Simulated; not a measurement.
**Atomic calculation for Ne**

Atomic neon (Ne) in the configuration [He] 2s2 2p6. Computed at this level: non-relativistic Kohn-Sham, r2SCAN, spin-polarised, spherical densities, point nucleus (the in-house radial solver).

**Input**
```
Z 10
configuration [Ne]
relativity non-relativistic
functional r2scan,r2scan
spin polarised
nucleus point
```

Energies in input and log are in hartree, lengths in bohr.

Hardware: 1 CPU thread, shared host.

**The program's output**
```
1s      1   1.0000         -30.74667656
2s      1   1.0000          -1.40593386
2p      1   3.0000          -0.51381679
1s      2   1.0000         -30.74667656
2s      2   1.0000          -1.40593386
2p      2   3.0000          -0.51381679
Etot -128.93483955636032
Ekin 128.6395906615657
Encl -311.11658734755997
Eh 66.00970177716059
Exc -12.46754464752663
err 8.817517240786695e-08
it 11
```

**Orbitals**

```csv
orbital,occupation,energy (eV),⟨r⟩ (bohr),outer maximum (bohr)
1s down,1,−836.660,0.1581,0.103
1s up,1,−836.660,0.1581,0.103
2s up,1,−38.257,0.8969,0.681
2s down,1,−38.257,0.8969,0.681
2p down,3,−13.982,0.9738,0.626
2p up,3,−13.982,0.9738,0.626
```

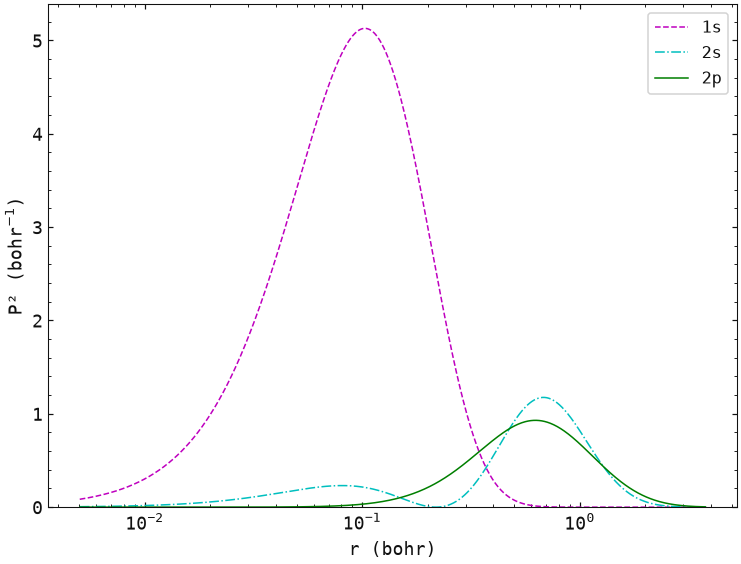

*The radial probability densities P² of 1s, 2p and 2s.*

1s: outer maximum at 0.103 bohr, ⟨r⟩ = 0.158 bohr, 0 nodes, eigenvalue −836.7 eV; 2s: outer maximum at 0.681 bohr, ⟨r⟩ = 0.897 bohr, 1 node, eigenvalue −38.3 eV; 2p: outer maximum at 0.626 bohr, ⟨r⟩ = 0.974 bohr, 0 nodes, eigenvalue −14.0 eV.

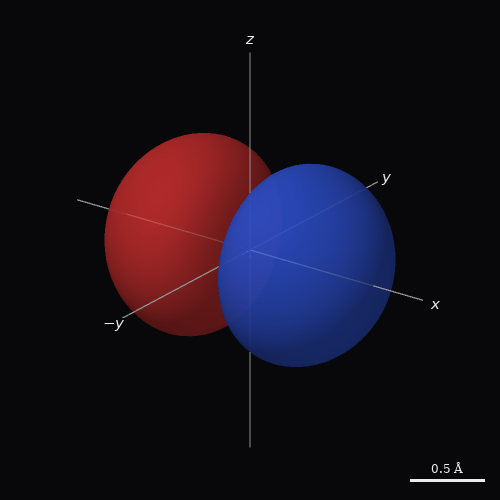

*One occupied orbital is shown. The surface of constant |ψ| that holds about 90 % of the electron is drawn, blue where ψ is positive and red where it is negative. The radial function comes from the spherical calculation and is multiplied by a real spherical harmonic; the overall sign is chosen so that the largest lobe of P(r) is positive.*

It is 2p(x). It has the nodal plane yz and no radial node. The maximum of P² lies at 0.626 bohr, ⟨r⟩ = 0.974 bohr, 90 % of the charge lies within 1.71 bohr, and the eigenvalue is −14.0 eV, with 6 electrons in the shell.

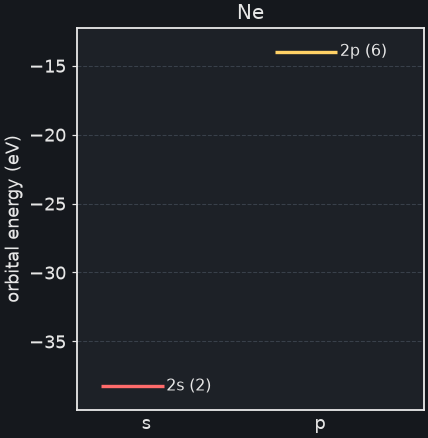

*The outer levels are drawn (occupations in brackets).*

The highest occupied level is 2p at −14.0 eV. From the top down the occupied levels run 2p (−14.0 eV), 2s (−38.3 eV).

**Results in brief**

- outcome: converged
- total energy: −128.934840 hartree
- kinetic energy: 128.639591 hartree
- electron–nucleus energy: −311.116587 hartree
- Hartree energy: 66.009702 hartree
- exchange–correlation energy: −12.467545 hartree
- radius at density 0.001 e/bohr³: 2.94 bohr
- SCF iterations: 11

Time and hardware: the run behind this took 0.16 s of wall time on one thread (processor not recorded).
